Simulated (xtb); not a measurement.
# CH4AlNO: geometry relaxation (part 1 of 3)

System: CH4AlNO.
Method: GFN2-xTB (xtb 6.7.1).

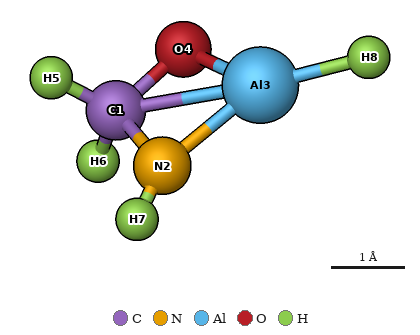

Fig. 1: The starting structure (ball-and-stick view, seen at a tilt; atoms are numbered from 1 in the order of the input). Sticks mark near contacts.

Input (geom.xyz):
```
8

C     -0.23460000     0.72466000    -0.47860000
N      0.65553000     0.29847000     0.64697000
Al     0.01024000    -1.30151000     0.18401000
O     -0.82262000    -0.38049000    -0.89027000
H      0.28619000     1.23489000    -1.21460000
H     -1.05702000     1.42584000    -0.10070000
H      1.04739000     0.86619000     1.20870000
H      0.11728000    -2.85952000     0.55994000
```

Run as:
```bash
xtb geom.xyz --chrg 0 --ohess normal --gfn 2 --parallel 1 | tee xtb.out
```

What the program printed:
```
* xtb version 6.7.1
   ID    Z sym.   atoms
    1    6 C      1
    2    7 N      2
    3   13 Al     3
    4    8 O      4
    5    1 H      5-8

           -------------------------------------------------
          |                Calculation Setup                |
           -------------------------------------------------

          program call               : xtb geom.xyz --chrg 0 --ohess normal --gfn 2 --parallel 1
          coordinate file            : geom.xyz
          omp threads                :                     1

           -------------------------------------------------
          |                 G F N 2 - x T B                 |
           -------------------------------------------------

      * Hamiltonian:
        H0-scaling (s, p, d)           1.850000    2.230000    2.230000
        zeta-weighting                 0.500000
      * Dispersion:
        s8                             2.700000
        a1                             0.520000
        a2                             5.000000
        s9                             5.000000
      * Repulsion:
        kExp                           1.500000    1.000000
        rExp                           1.000000
      * Coulomb:
        alpha                          2.000000
        third order                    shell-resolved
        anisotropic                    true
        a3                             3.000000
        a5                             4.000000
        cn-shift                       1.200000
        cn-exp                         4.000000
        max-rad                        5.000000

          ...................................................
          :                      SETUP                      :
          :.................................................:
          :  # basis functions                  26          :
          :  # atomic orbitals                  25          :
          :  # shells                           13          :
          :  # electrons                        22          :
          :  max. iterations                   250          :
          :  Hamiltonian                  GFN2-xTB          :
          :  restarted?                      false          :
          :  GBSA solvation                  false          :
          :  PC potential                    false          :
          :  electronic temp.          300.0000000     K    :
          :  accuracy                    1.0000000          :
          :  -> integral cutoff          0.2500000E+02      :
          :  -> integral neglect         0.1000000E-07      :
          :  -> SCF convergence          0.1000000E-05 Eh   :
          :  -> wf. convergence          0.1000000E-03 e    :
          :  Broyden damping             0.4000000          :
          :  net charge                          0          :
          :  unpaired electrons                  0          :
          ...................................................

 iter      E             dE          RMSdq      gap      omega  full diag
   1    -12.3181011 -0.123181E+02  0.139E+01    3.27       0.0  T
   2    -12.3723268 -0.542257E-01  0.669E+00    3.72       1.0  T
   3    -12.3716996  0.627233E-03  0.477E+00    2.91       1.0  T
   4    -12.3885929 -0.168933E-01  0.713E-01    3.43       1.0  T
   5    -12.3895065 -0.913561E-03  0.761E-01    3.35       1.0  T
   6    -12.3896441 -0.137608E-03  0.315E-01    3.34       1.0  T
   7    -12.3896962 -0.521309E-04  0.113E-01    3.35       1.0  T
   8    -12.3896972 -0.961683E-06  0.342E-02    3.37       1.0  T
   9    -12.3896986 -0.142009E-05  0.134E-02    3.36       2.6  T
  10    -12.3896988 -0.205867E-06  0.694E-03    3.36       5.1  T
  11    -12.3896989 -0.111509E-06  0.261E-03    3.36      13.5  T
  12    -12.3896989 -0.562908E-08  0.809E-04    3.36      43.7  T
  13    -12.3896989 -0.645354E-09  0.141E-04    3.36     250.0  T

   *** convergence criteria satisfied after 13 iterations ***

         #    Occupation            Energy/Eh            Energy/eV
      -------------------------------------------------------------
         1        2.0000           -0.7025117             -19.1163
       ...           ...                  ...                  ...
         5        2.0000           -0.5547058             -15.0943
         6        2.0000           -0.5365269             -14.5996
         7        2.0000           -0.4802586             -13.0685
         8        2.0000           -0.4434790             -12.0677
         9        2.0000           -0.4369220             -11.8893
        10        2.0000           -0.4172450             -11.3538
        11        2.0000           -0.3745008             -10.1907 (HOMO)
        12                         -0.2509119              -6.8277 (LUMO)
        13                         -0.1826766              -4.9709
        14                         -0.1692100              -4.6044
        15                         -0.0610919              -1.6624
        16                         -0.0560180              -1.5243
       ...                                ...                  ...
        25                          1.2746271              34.6844
      -------------------------------------------------------------
                  HL-Gap            0.1235889 Eh            3.3630 eV
             Fermi-level           -0.3127064 Eh           -8.5092 eV

 SCC (total)                   0 d,  0 h,  0 min,  0.013 sec
 SCC setup                      ...        0 min,  0.000 sec (  2.204%)
 Dispersion                     ...        0 min,  0.000 sec (  0.721%)
 classical contributions        ...        0 min,  0.000 sec (  0.368%)
 integral evaluation            ...        0 min,  0.002 sec ( 13.012%)
 iterations                     ...        0 min,  0.008 sec ( 58.324%)
 molecular gradient             ...        0 min,  0.003 sec ( 22.322%)
 printout                       ...        0 min,  0.000 sec (  2.504%)

         :::::::::::::::::::::::::::::::::::::::::::::::::::::
         ::                     SUMMARY                     ::
         :::::::::::::::::::::::::::::::::::::::::::::::::::::
         :: total energy             -12.238194350344 Eh    ::
         :: gradient norm              0.260497507704 Eh/a0 ::
         :: HOMO-LUMO gap              3.363025020986 eV    ::
         ::.................................................::
         :: SCC energy               -12.389698200520 Eh    ::
         :: -> isotropic ES            0.060352509943 Eh    ::
         :: -> anisotropic ES          0.003492964382 Eh    ::
         :: -> anisotropic XC          0.001408330322 Eh    ::
         :: -> dispersion             -0.003582742386 Eh    ::
         :: repulsion energy           0.151503850176 Eh    ::
         :: add. restraining           0.000000000000 Eh    ::
         :: total charge              -0.000000000000 e     ::
         :::::::::::::::::::::::::::::::::::::::::::::::::::::

      -----------------------------------------------------------
     |                   =====================                   |
     |                        A N C O P T                        |
     |                   =====================                   |
     |               Approximate Normal Coordinate               |
     |                Rational Function Optimizer                |
      -----------------------------------------------------------
      -----------------------------------------------------------
     |                   =====================                   |
     |                        A N C O P T                        |
     |                   =====================                   |
     |               Approximate Normal Coordinate               |
     |                Rational Function Optimizer                |
      -----------------------------------------------------------

          ...................................................
          :                      SETUP                      :
          :.................................................:
          :   optimization level            normal          :
          :   max. optcycles                   200          :
          :   ANC micro-cycles                  20          :
          :   degrees of freedom                18          :
          :.................................................:
          :   RF solver                   davidson          :
          :   write xtbopt.log                true          :
          :   linear?                        false          :
          :   energy convergence         0.5000000E-05 Eh   :
          :   grad. convergence          0.1000000E-02 Eh/α :
          :   maxmium RF displ.          1.0000000          :
          :   Hlow (freq-cutoff)         0.1000000E-01      :
          :   Hmax (freq-cutoff)         5.0000000          :
          :   S6 in model hess.         20.0000000          :
          ...................................................

generating ANC from exact Hessian ...
Using Lindh-Hessian (1995)
 Shifting diagonal of input Hessian by    3.2179374168614747E-003
 Lowest  eigenvalues of input Hessian
    0.000000    0.000000    0.000000    0.000000    0.000000    0.000000
    0.010000    0.030586    0.045080    0.063773    0.106548    0.108442
    0.156185    0.172743    0.220416    0.282390    0.390308    0.530371
 Highest eigenvalues
    0.889706    1.141010    1.309049    1.623308    1.780392    1.989314

........................................................................
.............................. CYCLE    1 ..............................
........................................................................

 iter      E             dE          RMSdq      gap      omega  full diag
   1    -12.3896989 -0.123897E+02  0.399E-05    3.36       0.0  T
   2    -12.3896989 -0.149747E-11  0.184E-05    3.36    1920.3  T
   3    -12.3896989  0.568434E-13  0.963E-06    3.36    3672.7  T
     SCC iter.                  ...        0 min,  0.002 sec
     gradient                   ...        0 min,  0.003 sec
 * total energy  :   -12.2381944 Eh     change       -0.5530687E-10 Eh
   gradient norm :     0.2604976 Eh/α   predicted     0.0000000E+00 (-100.00%)
   displ. norm   :     0.2210723 α      lambda       -0.4731585E-01
   maximum displ.:     0.1198492 α      in ANC's #12, #18, #14, ...

........................................................................
.............................. CYCLE    2 ..............................
........................................................................

 iter      E             dE          RMSdq      gap      omega  full diag
   1    -12.3762175 -0.123762E+02  0.663E-01    3.45       0.0  T
   2    -12.3764483 -0.230772E-03  0.280E-01    3.45       1.0  T
   3    -12.3764761 -0.278474E-04  0.194E-01    3.41       1.0  T
   4    -12.3764889 -0.127314E-04  0.888E-02    3.42       1.0  T
   5    -12.3764891 -0.231485E-06  0.353E-02    3.41       1.0  T
   6    -12.3764914 -0.226575E-05  0.119E-02    3.42       3.0  T
   7    -12.3764914 -0.232470E-07  0.400E-03    3.42       8.8  T
   8    -12.3764914 -0.494797E-08  0.793E-04    3.42      44.6  T
   9    -12.3764914 -0.251617E-09  0.338E-04    3.42     104.6  T
     SCC iter.                  ...        0 min,  0.003 sec
     gradient                   ...        0 min,  0.003 sec
 * total energy  :   -12.2651767 Eh     change       -0.2698240E-01 Eh
   gradient norm :     0.0719016 Eh/α   predicted    -0.2481416E-01 (  -8.04%)
   displ. norm   :     0.0983894 α      lambda       -0.5170731E-02
   maximum displ.:     0.0393246 α      in ANC's #14, #12, #8, ...

........................................................................
.............................. CYCLE    3 ..............................
........................................................................

 iter      E             dE          RMSdq      gap      omega  full diag
   1    -12.3746971 -0.123747E+02  0.375E-01    3.46       0.0  T
   2    -12.3747701 -0.729798E-04  0.199E-01    3.46       1.0  T
   3    -12.3747771 -0.695509E-05  0.101E-01    3.44       1.0  T
   4    -12.3747782 -0.108296E-05  0.564E-02    3.45       1.0  T
   5    -12.3747788 -0.642347E-06  0.112E-02    3.44       3.2  T
   6    -12.3747791 -0.258302E-06  0.745E-03    3.45       4.7  T
   7    -12.3747791 -0.303483E-07  0.239E-03    3.45      14.8  T
   8    -12.3747791 -0.189891E-08  0.330E-04    3.45     107.1  T
   9    -12.3747791 -0.817799E-10  0.215E-04    3.45     164.1  T
     SCC iter.                  ...        0 min,  0.004 sec
     gradient                   ...        0 min,  0.003 sec
 * total energy  :   -12.2684583 Eh     change       -0.3281512E-02 Eh
   gradient norm :     0.0278293 Eh/α   predicted    -0.2610392E-02 ( -20.45%)
   displ. norm   :     0.0690163 α      lambda       -0.1170768E-02
   maximum displ.:     0.0368608 α      in ANC's #1, #6, #17, ...

........................................................................
.............................. CYCLE    4 ..............................
........................................................................

 iter      E             dE          RMSdq      gap      omega  full diag
   1    -12.3722626 -0.123723E+02  0.377E-01    3.40       0.0  T
   2    -12.3722858 -0.231289E-04  0.260E-01    3.42       1.0  T
   3    -12.3722834  0.235349E-05  0.949E-02    3.41       1.0  T
   4    -12.3722886 -0.517041E-05  0.232E-02    3.42       1.5  T
   5    -12.3722890 -0.387484E-06  0.102E-02    3.42       3.5  T
   6    -12.3722891 -0.141191E-06  0.363E-03    3.42       9.7  T
   7    -12.3722891 -0.137723E-08  0.187E-03    3.42      18.9  T
   8    -12.3722891 -0.150074E-08  0.330E-04    3.42     107.1  T
   9    -12.3722891 -0.467324E-10  0.141E-04    3.42     250.3  T
     SCC iter.                  ...        0 min,  0.003 sec
     gradient                   ...        0 min,  0.003 sec
 * total energy  :   -12.2691904 Eh     change       -0.7321103E-03 Eh
   gradient norm :     0.0128923 Eh/α   predicted    -0.5881736E-03 ( -19.66%)
   displ. norm   :     0.0332067 α      lambda       -0.2693969E-03
   maximum displ.:     0.0157672 α      in ANC's #11, #2, #6, ...

........................................................................
.............................. CYCLE    5 ..............................
........................................................................
```

Cost: the xtb run behind this (8 atoms in its input) took 0.58 s of wall time on one thread of AMD EPYC (Zen 3). The host was shared with other jobs, which can slow a run.
